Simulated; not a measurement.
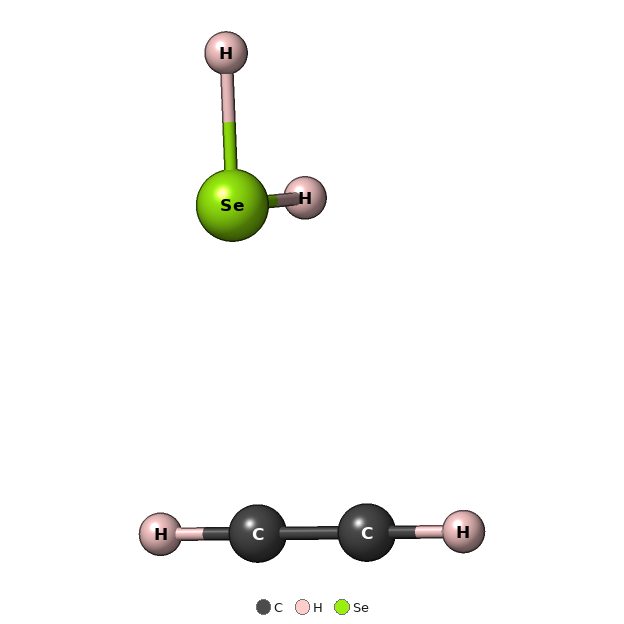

Sticks follow a distance rule. Harmonic vibrations computed with RKS PBE0-D4/def2-TZVP at a stationary point of the same level.

### Minimum or transition state?

A minimum: no imaginary frequency, and the lowest mode lies at 37 cm⁻¹.

### List the wavenumbers.

15 modes: 37, 56, 111, 135, 222, 643, 652, 773, 777, 1061, 2081, 2443, 2474, 3424, 3525 cm⁻¹.

Run time: the PBE0-D4/def2-TZVP vibrational analysis behind this (7 atoms in its input) took 32 s on 4 threads of Arm Neoverse V2. The host was shared with other jobs. The program was a development build.
